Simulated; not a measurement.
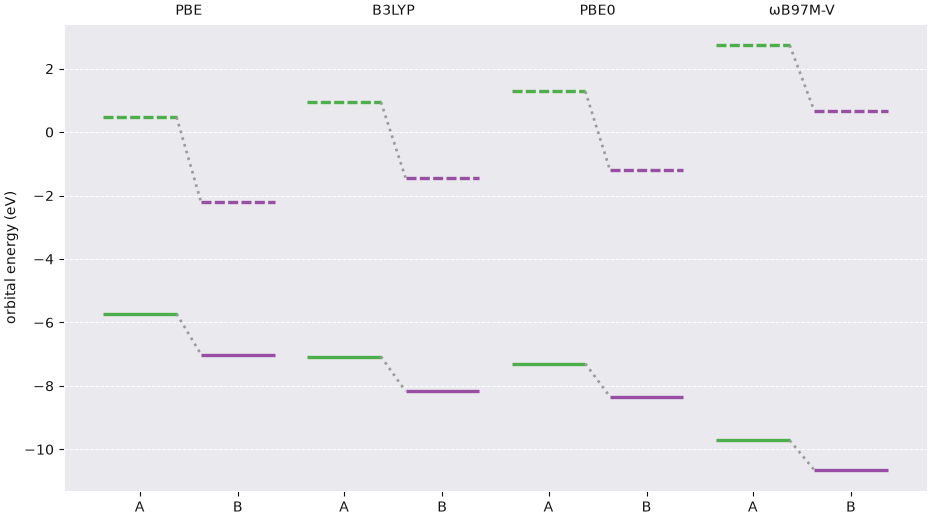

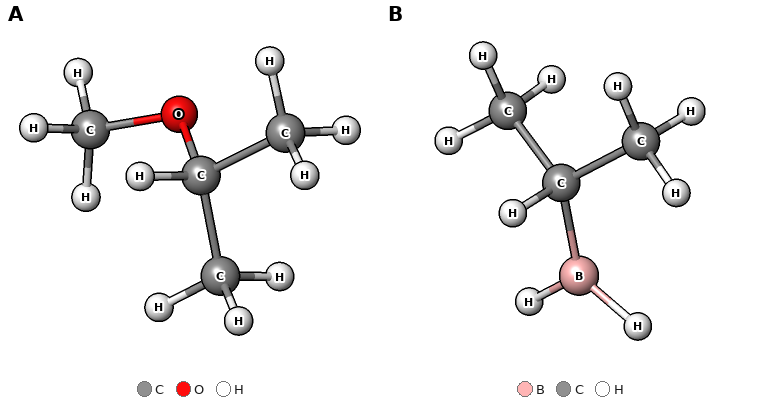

One change: A, C₄H₁₀O (SMILES COC(C)C), becomes B, C₃H₉B (SMILES BC(C)C). CH₃O (bound through O) on C is replaced by BH₂. HOMO (solid) and LUMO (dashed) computed in def2-TZVPP at PBE0-D4/def2-TZVP geometries, both minima by their frequencies, gas phase. Empty levels above zero depend strongly on the basis.

What does the change do to HOMO and LUMO?

Answer. PBE: the HOMO falls by 1.29 eV, the LUMO falls by 2.68 eV, and the separation goes from 6.20 to 4.80 eV. B3LYP: the HOMO falls by 1.09 eV, the LUMO falls by 2.38 eV, and the separation goes from 8.02 to 6.73 eV. PBE0: the HOMO falls by 1.04 eV, the LUMO falls by 2.47 eV, and the separation goes from 8.58 to 7.15 eV. ωB97M-V: the HOMO falls by 0.93 eV, the LUMO falls by 2.07 eV, and the separation goes from 12.45 to 11.32 eV.

Do the functionals agree on the effect?

Answer. They agree on the direction for both levels; the HOMO shift lies between −1.29 and −0.93 eV and the LUMO shift between −2.68 and −2.07 eV, while the separations themselves differ by up to 6.5 eV between functionals.

Note: one conformer of each flexible molecule.
